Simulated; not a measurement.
# Zr2NbN3: what a guessed cell relaxes into, part 2 of 3

Where does this trial cell of Zr2NbN3 go when cell and atoms are let free?

DFT PBE, scalar-relativistic, plane waves, PAW. Earlier steps stand in the parts before.

**4. Final relaxation**

The end of the coarse run is made exact in the group found at a tolerance of 0.06 Å and reduced to its primitive cell.

input.yaml reads:

```yaml
crystal:
  lattice:
    - [4.9956001572, 0.0, 0.0]
    - [0.0, 4.9956001572, 0.0]
    - [0.0, 0.0, 4.0664819681]
  atoms:
    - { symbol: Zr, position: [0.5, 0.0, 0.0] }
    - { symbol: Zr, position: [0.0, 0.5, 0.0] }
    - { symbol: Nb, position: [0.0, 0.0, 0.0] }
    - { symbol: "N", position: [0.0, 0.0, 0.5] }
    - { symbol: "N", position: [0.5, 0.5, 0.1598830789] }
    - { symbol: "N", position: [0.5, 0.5, 0.8401169211] }
basis:
  ecutwfc: 420
kpoints:
  mp_grid: { grid: [8, 8, 10] }
hamiltonian:
  xc: pbe
scf:
  occupations: { method: gaussian, width: 0.1 }
output:
  forces: true
  stress: true
  eigenvalues: true
  write_density: true
  write_potential: true
  elf: true
  volumetric_format: npy
relax:
  adjacent_minimum: "off"
  f_tol: 0.01
  max_steps: 80
  cell: { stress_tol: 0.05 }
```

Started as:

```
$ dft run input.yaml --threads 1 --pin off --max-ram 2560MiB --backend cpu --events-out ev --progress --plain --runs-dir out
```

Output:

```text
Warning: RAYON_NUM_THREADS=1 ignored (pool sized by the plan → 1); use --threads N
Engine: dft, x86_64-unknown-linux-gnu
Pseudopotentials: kind: paw
Pseudopotential: Zr, paw, valence charge 12, recommended cutoff 420 eV (normal), Zr.paw
Pseudopotential: Nb, paw, valence charge 13, recommended cutoff 420 eV (normal), Nb.paw
Pseudopotential: N, paw, valence charge 5, recommended cutoff 420 eV (normal), N.paw
Functional definition: PBE
  parameter kappa = 0.804
  parameter beta = 0.06672455060314922
  exchange = pbe_x(kappa = kappa, mu = beta*pi^2/3)
  correlation = pbe_c(beta = beta)
Crystal: 6 atoms, lattice volume = 101.483 Å³
Basis set: ecut = 420 eV, 1977 PW (Γ), exchange–correlation on 72×72×60 points (8 copies of the dense FFT grid, shifted against one another)
Bands: 32, of which v1, the nominal top of the filled ones, is band 26 counted from 1 (25 counted from 0)
Symmetry: 16 space group operations
Space group: P4/mmm (ITA 123), of the structure as read, at distance tolerance 4.7e-5 Å
k-points: 90 of 640
Non-local potential: Zr, projectors of the file, l = 0: 3, l = 1: 2, l = 2: 2, l = 3: 2
Non-local potential: Nb, projectors of the file, l = 0: 3, l = 1: 2, l = 2: 2, l = 3: 1
Non-local potential: N, projectors of the file, l = 0: 2, l = 1: 2, l = 2: 1
PAW form: soft (Blöchl's): semilocal exchange-correlation on the pseudo side does not see the compensation charge
PAW one-centre angular grid: Zr, 590 points (default); XC on 64 Gauss nodes
PAW one-centre angular grid: Nb, 590 points (default); XC on 64 Gauss nodes
PAW one-centre angular grid: N, 110 points (default); XC on 64 Gauss nodes
Initial density: superposition of atomic densities (neutral atoms: chi_scale 0, normalization atom), corrected by the library's trained network
Initial wavefunctions: pseudopotential atomic-orbital guess
Functional: x = pbe(κ = 0.804, μ = 0.2195149727645171), c = pbe(β = 0.06672455060314922)
SCF iter   1: F=—  HF=-14067.359234 eV  |F-HF|=—  |Δ(HF+E_count)|=         —  Δρ=1.93e-2  dr2=6.64e-1  ethr=1.77e-3  ⟨swp⟩=4.5  Hψ=11208  notcnv=0
preconditioner: auto → Kerker (q_TF=auto, 2.441 Å⁻¹)  [metal: Δε(μ)=0.018 eV  Ē_g=5.939 eV  σ=0.100 eV  W_gap=0.10  n_scr=26 (ndim 8)  ℏωp=18.8 eV  f_vac=0.000  D(μ)=3.55/eV (n_scr^D=30)]
SCF iter   2: F=—  HF=-14067.284441 eV  |F-HF|=—  |Δ(HF+E_count)|=   7.48e-2  Δρ=9.92e-3  dr2=1.68e-1  ethr=1.28e-3  ⟨swp⟩=1.4  Hψ=3689  notcnv=0  defer=10
SCF iter   3: F=—  HF=-14067.262594 eV  |F-HF|=—  |Δ(HF+E_count)|=   2.18e-2  Δρ=2.26e-3  dr2=8.60e-3  ethr=3.23e-4  ⟨swp⟩=2.0  Hψ=3597  notcnv=0  defer=17
SCF iter   4: F=—  HF=-14067.262703 eV  |F-HF|=—  |Δ(HF+E_count)|=   1.09e-4  Δρ=7.84e-4  dr2=1.28e-3  ethr=1.65e-5  ⟨swp⟩=1.9  Hψ=4207  notcnv=0  defer=63
SCF iter   5: F=—  HF=-14067.262958 eV  |F-HF|=—  |Δ(HF+E_count)|=   2.56e-4  Δρ=3.11e-4  dr2=2.00e-4  ethr=2.46e-6  ⟨swp⟩=2.2  Hψ=3696  notcnv=0  defer=63
SCF iter   6: F=—  HF=-14067.263010 eV  |F-HF|=—  |Δ(HF+E_count)|=   5.17e-5  Δρ=8.07e-5  dr2=1.12e-5  ethr=3.85e-7  ⟨swp⟩=2.0  Hψ=3889  notcnv=0  defer=63
SCF iter   7: F=—  HF=-14067.262997 eV  |F-HF|=—  |Δ(HF+E_count)|=   1.35e-5  Δρ=2.20e-5  dr2=5.33e-7  ethr=2.15e-8  ⟨swp⟩=2.0  Hψ=3906  notcnv=0  defer=68
SCF iter   8: F=-14067.262997 eV  HF=-14067.262997 eV  |F-HF|=4.24e-8  |Δ(HF+E_count)|=   3.38e-7  Δρ=6.94e-6  dr2=5.99e-8  ethr=1.92e-10  ⟨swp⟩=12.5  Hψ=19780  notcnv=0
SCF 1 converged in 8 iterations: F = -14067.262997 eV  dr2 = 5.99e-8
relax step   1: F+E_penalty+E_count = -14067.26299696 eV  Δ(F+E_penalty+E_count) = +0.000e0 eV  max|allowed force component| = 1.100e-1 eV/Å  Δτ_max = 0.0000 Å  P = +2.261 GPa  Ω = 101.483 Å³  (8 SCF iters, dr2 threshold 1.00e-7 eV, accepted)
Crystal: 6 atoms, lattice volume = 104.500 Å³
Basis set: ecut = 420 eV, 2033 PW (Γ), exchange–correlation on 72×72×60 points (8 copies of the dense FFT grid, shifted against one another)
Initial density: handed on by an earlier stage of this run
Initial wavefunctions: those handed on with the density
iter 1 solved again at ethr=8.38e-5 eV; its pass at ethr=3.10e-3 eV (dr2=4.36e-2 eV) is discarded
SCF iter   1: F=—  HF=-14067.276719 eV  |F-HF|=—  |Δ(HF+E_count)|=         —  Δρ=3.68e-3  dr2=4.35e-2  ethr=8.38e-5  ⟨swp⟩=1.0  Hψ=14810  notcnv=0
preconditioner: auto → Kerker (q_TF=auto, 2.429 Å⁻¹)  [metal: Δε(μ)=0.002 eV  Ē_g=5.734 eV  σ=0.100 eV  W_gap=0.01  n_scr=26 (ndim 8)  ℏωp=18.5 eV  f_vac=0.000  D(μ)=4.19/eV (n_scr^D=30)]
SCF iter   2: F=—  HF=-14067.271819 eV  |F-HF|=—  |Δ(HF+E_count)|=   4.90e-3  Δρ=1.82e-3  dr2=1.15e-2  ethr=8.37e-5  ⟨swp⟩=1.2  Hψ=2917  notcnv=0
SCF iter   3: F=—  HF=-14067.269758 eV  |F-HF|=—  |Δ(HF+E_count)|=   2.06e-3  Δρ=5.45e-4  dr2=8.90e-4  ethr=2.21e-5  ⟨swp⟩=2.0  Hψ=3340  notcnv=0
SCF iter   4: F=—  HF=-14067.269634 eV  |F-HF|=—  |Δ(HF+E_count)|=   1.24e-4  Δρ=2.02e-4  dr2=8.00e-5  ethr=1.71e-6  ⟨swp⟩=2.0  Hψ=3952  notcnv=0
SCF iter   5: F=—  HF=-14067.269626 eV  |F-HF|=—  |Δ(HF+E_count)|=   7.83e-6  Δρ=7.27e-5  dr2=7.33e-6  ethr=1.54e-7  ⟨swp⟩=2.0  Hψ=4023  notcnv=0
SCF iter   6: F=-14067.269630 eV  HF=-14067.269630 eV  |F-HF|=1.47e-7  |Δ(HF+E_count)|=   4.10e-6  Δρ=1.68e-5  dr2=3.71e-7  ethr=1.15e-9  ⟨swp⟩=8.2  Hψ=21524  notcnv=0
SCF 2 converged in 6 iterations: F = -14067.269630 eV  dr2 = 3.71e-7
relax step   2: F+E_penalty+E_count = -14067.26963040 eV  Δ(F+E_penalty+E_count) = -6.633e-3 eV  max|allowed force component| = 1.949e-1 eV/Å  Δτ_max = 0.0043 Å  P = -1.006 GPa  Ω = 104.500 Å³  energy of the carried Pulay correction = -5.376e-3 eV  (6 SCF iters, dr2 threshold 6.00e-7 eV, accepted)
Crystal: 6 atoms, lattice volume = 103.631 Å³
Basis set: ecut = 420 eV, 2001 PW (Γ), exchange–correlation on 72×72×60 points (8 copies of the dense FFT grid, shifted against one another)
iter 1 solved again at ethr=7.56e-6 eV; its pass at ethr=3.10e-3 eV (dr2=3.93e-3 eV) is discarded
SCF iter   1: F=—  HF=-14067.274453 eV  |F-HF|=—  |Δ(HF+E_count)|=         —  Δρ=1.09e-3  dr2=3.88e-3  ethr=7.56e-6  ⟨swp⟩=2.4  Hψ=14667  notcnv=0
preconditioner: auto → Kerker (q_TF=auto, 2.432 Å⁻¹)  [metal: Δε(μ)=0.011 eV  Ē_g=5.755 eV  σ=0.100 eV  W_gap=0.06  n_scr=26 (ndim 8)  ℏωp=18.6 eV  f_vac=0.000  D(μ)=3.86/eV (n_scr^D=30)]
SCF iter   2: F=—  HF=-14067.274007 eV  |F-HF|=—  |Δ(HF+E_count)|=   4.46e-4  Δρ=5.42e-4  dr2=1.02e-3  ethr=7.46e-6  ⟨swp⟩=1.3  Hψ=2919  notcnv=0
SCF iter   3: F=—  HF=-14067.273814 eV  |F-HF|=—  |Δ(HF+E_count)|=   1.93e-4  Δρ=1.58e-4  dr2=7.27e-5  ethr=1.97e-6  ⟨swp⟩=2.0  Hψ=3303  notcnv=0
SCF iter   4: F=—  HF=-14067.273782 eV  |F-HF|=—  |Δ(HF+E_count)|=   3.14e-5  Δρ=6.05e-5  dr2=7.72e-6  ethr=1.40e-7  ⟨swp⟩=2.2  Hψ=3879  notcnv=0
SCF iter   5: F=—  HF=-14067.273783 eV  |F-HF|=—  |Δ(HF+E_count)|=   6.63e-7  Δρ=2.26e-5  dr2=8.52e-7  ethr=1.48e-8  ⟨swp⟩=2.0  Hψ=4023  notcnv=0
SCF iter   6: F=-14067.273783 eV  HF=-14067.273783 eV  |F-HF|=6.46e-9  |Δ(HF+E_count)|=   3.21e-7  Δρ=6.69e-6  dr2=4.49e-8  ethr=1.15e-9  ⟨swp⟩=10.1  Hψ=19539  notcnv=0
SCF 3 converged in 6 iterations: F = -14067.273783 eV  dr2 = 4.49e-8
relax step   3: F+E_penalty+E_count = -14067.27378321 eV  Δ(F+E_penalty+E_count) = -4.153e-3 eV  max|allowed force component| = 6.952e-2 eV/Å  Δτ_max = 0.0007 Å  P = -0.056 GPa  Ω = 103.631 Å³  energy of the carried Pulay correction = -3.843e-3 eV  (6 SCF iters, dr2 threshold 6.00e-7 eV, accepted)
[... 12 lines left out ...]
relax step   4: F+E_penalty+E_count = -14067.27383444 eV  Δ(F+E_penalty+E_count) = -5.123e-5 eV  max|allowed force component| = 9.315e-3 eV/Å  Δτ_max = 0.0008 Å  P = -0.006 GPa  Ω = 103.646 Å³  energy of the carried Pulay correction = -3.869e-3 eV  (6 SCF iters, dr2 threshold 3.02e-7 eV, accepted)
[... 10 lines left out ...]
relax step   5: F+E_penalty+E_count = -14067.27813680 eV  Δ(F+E_penalty+E_count) = -4.302e-3 eV  max|allowed force component| = 1.019e-2 eV/Å  Δτ_max = 0.0000 Å  P = +0.051 GPa  Ω = 103.646 Å³  stress off target by 8.70e-2 GPa  SCF on the basis re-selected at this cell (its energy is not comparable with the rows above)  (6 SCF iters)
[... 12 lines left out ...]
relax step   6: F+E_penalty+E_count = -14067.27803341 eV  Δ(F+E_penalty+E_count) = +1.034e-4 eV  max|allowed force component| = 1.580e-3 eV/Å  Δτ_max = 0.0003 Å  P = +0.001 GPa  Ω = 103.716 Å³  energy of the carried Pulay correction = -1.292e-4 eV  (6 SCF iters, dr2 threshold 1.89e-8 eV, accepted)
iter 1 solved again at ethr=3.63e-8 eV; its pass at ethr=3.10e-3 eV (dr2=1.89e-5 eV) is discarded
SCF iter   1: F=—  HF=-14067.278193 eV  |F-HF|=—  |Δ(HF+E_count)|=         —  Δρ=7.01e-6  dr2=2.23e-8  ethr=3.63e-8  ⟨swp⟩=3.9  Hψ=20515  notcnv=0
preconditioner: auto → Kerker (q_TF=auto, 2.432 Å⁻¹)  [metal: Δε(μ)=0.014 eV  Ē_g=5.757 eV  σ=0.100 eV  W_gap=0.08  n_scr=26 (ndim 8)  ℏωp=18.6 eV  f_vac=0.000  D(μ)=3.95/eV (n_scr^D=30)]
SCF iter   2: F=—  HF=-14067.278176 eV  |F-HF|=—  |Δ(HF+E_count)|=   1.73e-5  Δρ=3.25e-6  dr2=4.61e-9  ethr=4.28e-11  ⟨swp⟩=3.0  Hψ=7015  notcnv=0
SCF iter   3: F=—  HF=-14067.278176 eV  |F-HF|=—  |Δ(HF+E_count)|=   3.25e-9  Δρ=2.10e-6  dr2=1.68e-9  ethr=8.87e-12  ⟨swp⟩=1.9  Hψ=3057  notcnv=0
SCF iter   4: F=—  HF=-14067.278176 eV  |F-HF|=—  |Δ(HF+E_count)|=   3.11e-9  Δρ=2.37e-7  dr2=1.25e-10  ethr=3.22e-12  ⟨swp⟩=2.0  Hψ=4065  notcnv=0
iter 5 did not close the SCF: its close was put off for the readings that it lacked (scf_convergence_deferred on its scf_iter line)
SCF iter   5: F=-14067.278176 eV  HF=-14067.278176 eV  |F-HF|=3.64e-12  |Δ(HF+E_count)|=  3.64e-11  Δρ=1.25e-7  dr2=2.48e-11  ethr=1.00e-12  ⟨swp⟩=1.0  Hψ=2881  notcnv=0
iter 6 did not close the SCF: its close was put off for the readings that it lacked (scf_convergence_deferred on its scf_iter line)
SCF iter   6: F=-14067.278176 eV  HF=-14067.278176 eV  |F-HF|=1.82e-12  |Δ(HF+E_count)|=  9.09e-12  Δρ=4.28e-8  dr2=1.64e-12  ethr=1.00e-12  ⟨swp⟩=1.0  Hψ=2880  notcnv=0
iter 7 did not close the SCF: its close was put off for the readings that it lacked (scf_convergence_deferred on its scf_iter line)
SCF iter   7: F=-14067.278176 eV  HF=-14067.278176 eV  |F-HF|=1.82e-12  |Δ(HF+E_count)|=    0.00e0  Δρ=2.21e-8  dr2=2.70e-13  ethr=1.00e-12  ⟨swp⟩=1.0  Hψ=2880  notcnv=0
iter 8 did not close the SCF: its close was put off for the readings that it lacked (scf_convergence_deferred on its scf_iter line)
SCF iter   8: F=-14067.278176 eV  HF=-14067.278176 eV  |F-HF|=1.82e-12  |Δ(HF+E_count)|=  1.82e-12  Δρ=4.64e-9  dr2=1.26e-14  ethr=1.00e-12  ⟨swp⟩=1.0  Hψ=2880  notcnv=0
SCF iter   9: F=-14067.278176 eV  HF=-14067.278176 eV  |F-HF|=1.82e-12  |Δ(HF+E_count)|=  1.82e-12  Δρ=2.15e-9  dr2=2.35e-15  ethr=1.00e-12  ⟨swp⟩=2.6  Hψ=8557  notcnv=0
SCF 7 converged in 9 iterations: F = -14067.278176 eV  dr2 = 2.35e-15
relax step   7: F+E_penalty+E_count = -14067.27817566 eV  Δ(F+E_penalty+E_count) = -1.423e-4 eV  max|allowed force component| = 1.524e-3 eV/Å  Δτ_max = 0.0000 Å  P = +0.002 GPa  Ω = 103.716 Å³  stress off target by 1.45e-2 GPa  SCF on the basis re-selected at this cell (its energy is not comparable with the rows above)  (9 SCF iters)
basis re-selected at this cell: Δ(F+E_penalty+E_count) = -1.423e-4 eV, ΔP = +0.001 GPa vs the last step (what re-selecting the basis moved, of the pressure what is left beyond the Pulay correction that the steps carried, after the strain that the cell walked since its last selection, with what the two solves' SCF thresholds leave and, on support functions, any second-order correction that the steps lacked; it is no measure of the basis error at this ecutwfc). This SCF's stress stands 1.45e-2 GPa from its target on what of the cell is left free (relax.cell.stress_tol is 5.00e-2 GPa) and its largest allowed force component is 1.52e-3 eV/Å (relax.f_tol is 1.00e-2 eV/Å): within both
SCF converged after 9 iterations
Free energy (F): -14067.278176 eV
Harris-Foulkes:  -14067.278176 eV  (|F-HF|=1.82e-12)
Internal energy: -14067.258433 eV  (E = F + TS)
E sigma→0 (E₀):  -14067.268304 eV
Entropy (-TS):   -0.019743 eV (-3.291 meV/atom)
Fermi energy:    10.711383 eV
--- Per-component energies (eV) ---
  E_band       = -417.287090
  E_kinetic    = 1448.410509
  E_local      = -3488.946899  (includes V_loc(G=0)·N_el)
  E_nonlocal   = 424.066803
  E_hartree    = 1172.140833
  E_xc         = -675.483151
  E_vxc        = -819.061415  (∫ρ·V_xc dr)
  E_paw        = -9363.236098  (= ΣΔE_a)
  E_vpaw       = -326.038079  (= ΣTr[D̂ρ^β])
  E_aug_tail   = 0.000324  (compensation charges beyond the density's cutoff)
  E_ewald      = -3584.210754
  E_smearing   = -0.019743  (= −TS)
  E_closure    = 0.000000  (closes the sum)
  Σ components = -14067.278176   (vs F -14067.278176, Δ=0.00e0)
--- Forces (eV/Å), atoms counted from 1 ---
  atom   1  Zr    -0.00000000    -0.00000000     0.00000000
  atom   2  Zr    -0.00000000     0.00000000     0.00000000
  atom   3  Nb     0.00000000     0.00000000     0.00000000
  atom   4  N      0.00000000    -0.00000000     0.00000000
  atom   5  N      0.00000000     0.00000000     0.00152416
  atom   6  N      0.00000000     0.00000000    -0.00152416
  max |Σ_I F_I| component: 2.17e-19 eV/Å
--- Stress (GPa, compression-positive) ---
        0.010338      -0.000000       0.000000
       -0.000000       0.010338       0.000000
        0.000000       0.000000      -0.014509
  P = ⅓ Tr σ = 0.0021 GPa (0.021 kbar)
--- Band table (eV; the first three rows and the last of 90) ---
  k-point 0: bands = ["-43.2774", "-38.7140", "-38.7088", "-20.1835", "-20.1835", "-19.5662", "-16.7949", "-16.7901", "-16.7619", "-16.7619", "-16.1459", "-16.1459", "-10.0315", "-3.1822", "1.4958", "4.7180", "4.7180", "4.8601", "7.1248", "7.7641", "8.0401", "8.5539", "8.5539", "8.7581", "8.7581", "9.4631", "10.5674", "10.5674", "10.6488", "10.9097", "12.8630", "13.9607"]
  k-point 1: bands = ["-43.2772", "-38.7138", "-38.7086", "-20.1830", "-20.1830", "-19.5744", "-16.7984", "-16.7934", "-16.7616", "-16.7616", "-16.1457", "-16.1457", "-10.0268", "-3.0775", "1.3759", "4.7349", "4.7349", "5.0455", "7.1359", "7.7742", "7.8420", "7.8420", "8.0438", "9.0335", "9.4551", "9.4551", "10.6077", "10.6077", "10.7651", "11.0566", "12.8781", "13.9627"]
  k-point 2: bands = ["-43.2769", "-38.7134", "-38.7082", "-20.1816", "-20.1816", "-19.5957", "-16.8075", "-16.8020", "-16.7608", "-16.7608", "-16.1452", "-16.1452", "-10.0141", "-2.7863", "1.1048", "4.7816", "4.7816", "5.4948", "7.1571", "7.1571", "7.1651", "7.7546", "8.0533", "8.0862", "9.7949", "9.7949", "11.0376", "11.0376", "11.1004", "11.4855", "12.9192", "13.9678"]
  k-point 89: bands = ["-43.2603", "-38.7316", "-38.7316", "-19.6310", "-19.6310", "-19.6280", "-16.9883", "-16.9296", "-16.8476", "-16.8476", "-16.8300", "-16.6500", "-9.6346", "-1.8590", "0.3713", "3.8162", "3.8162", "5.7507", "6.8031", "6.8473", "6.8473", "10.5927", "10.6062", "10.9083", "10.9083", "10.9362", "10.9362", "11.7899", "11.9663", "12.0720", "12.1053", "12.5039"]
--- Relaxed structure (5 steps of the walk, 5 accepted, 2 SCFs on fresh bases) ---
  F+E_penalty+E_count = -14067.27817566 eV   max|allowed force component| = 1.524e-3 eV/Å   (the final SCF, on the basis selected at the relaxed cell)
  cell:  # Å, volume = 103.7160 Å³
    - [5.03734131832042, -6.188014845520786e-34, 0.0]
    - [-6.188014845520786e-34, 5.03734131832042, 0.0]
    - [0.0, 0.0, 4.087360128868801]
  atoms:
    - { symbol: Zr, position: [0.5, -2.8516137632625768e-37, 4.4436533470071385e-21] }
    - { symbol: Zr, position: [1.0410130519363264e-35, 0.5, 4.4436533470071385e-21] }
    - { symbol: Nb, position: [-1.794011643121072e-36, -4.16638565823751e-37, 4.4436533470071385e-21] }
    - { symbol: N, position: [-1.9387247912928232e-36, -4.169326982387342e-37, 0.49999999999999994] }
    - { symbol: N, position: [0.5, 0.5, 0.1587069211231553] }
    - { symbol: N, position: [0.5, 0.5, 0.8412930788768447] }
```

Run time: 3.2 min. Hardware: 1 thread of Intel Xeon Platinum 8175M at 2.50GHz (Skylake/Cascade Lake), shared host; peak memory 0.61 GiB.

Step by step:

```csv
step,energy from step 1 (eV/cell),largest force component (eV/Å),pressure (GPa),volume (Å³)
1,0.0000,0.1100,2.26,101.48
2,-0.0066,0.1949,-1.01,104.50
3,-0.0108,0.0695,-0.06,103.63
4,-0.0108,0.0093,-0.01,103.65
5,-0.0151,0.0102,0.05,103.65
6,-0.0150,0.0016,0.00,103.72
7,-0.0152,0.0015,0.00,103.72
```

Step 1 is the start. Steps 5, 7 each repeat the geometry before them on a plane-wave basis chosen anew, so the energy can jump there without any move.

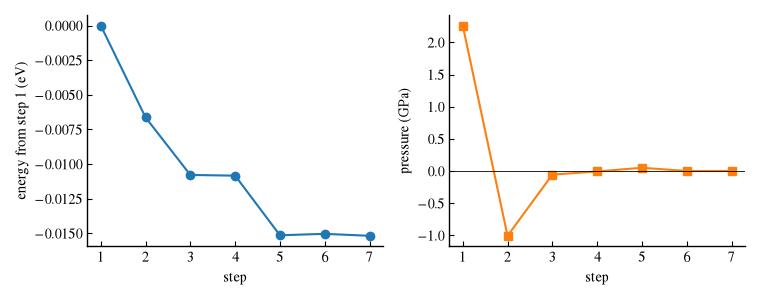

Energy and pressure along the relaxation.

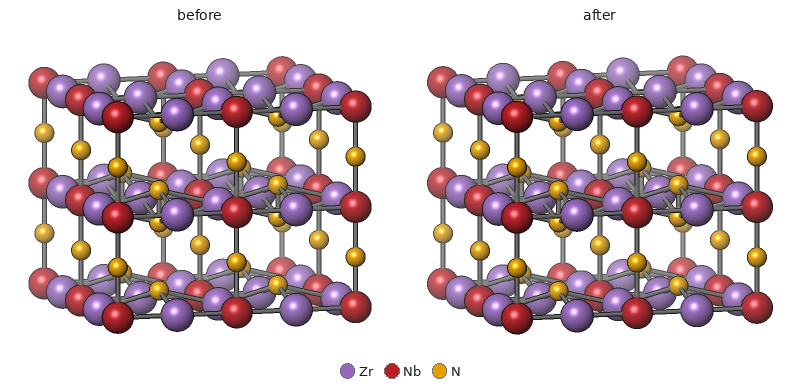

The structure before (left) and after (right) the relaxation, drawn at the same scale. The change is too small to see at this scale.

|  | before | after | change |
| --- | --- | --- | --- |
| a (Å) | 4.996 | 5.037 | +0.8 % |
| b (Å) | 4.996 | 5.037 | +0.8 % |
| c (Å) | 4.066 | 4.087 | +0.5 % |
| volume (Å³/atom) | 16.91 | 17.29 | +2.2 % |
| shortest distance (Å) | 1.300 | 1.297 | -0.2 % |
| space group (0.01 Å) | P4/mmm | P4/mmm | same |

Forces and stress were held to the start's 16 operations: a distortion of lower symmetry was not tested.

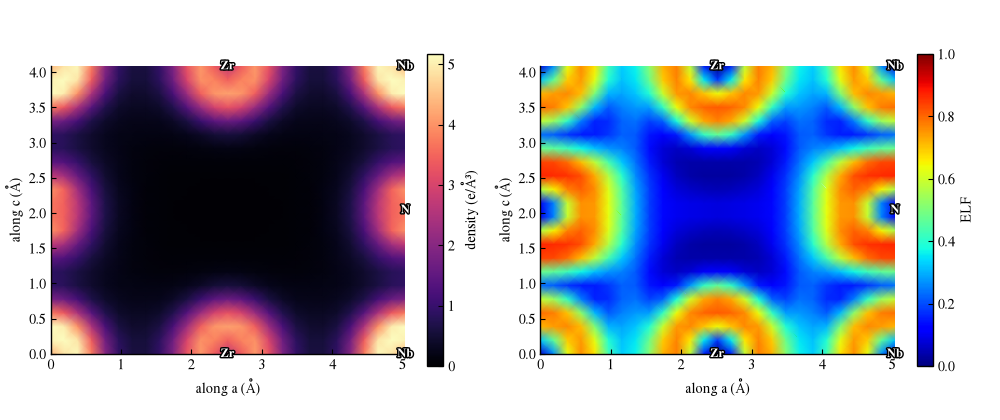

Density (left) and ELF (right) in a lattice plane of the grid's cell (edges 5.04 and 4.09 Å, at 1.000 of the third edge), which holds Zr and Nb and N. Only atoms in the plane are labelled. Both are smooth fields of the valence electrons: close to the nuclei they are not physical.

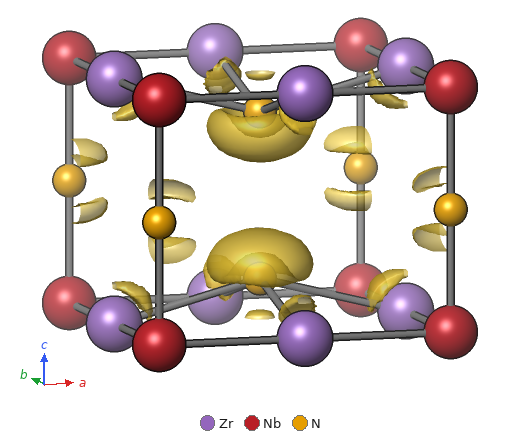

Surface of ELF = 0.81, drawn in one cell.

Outside the cores ELF peaks at 0.88 beside N, off the lines to its neighbours, 0.7 Å from N; 0.87 on the N–N line, 0.6 Å from N; 0.87 in the shell around N, 0.5 Å from N.

[end of part 2 of 3]
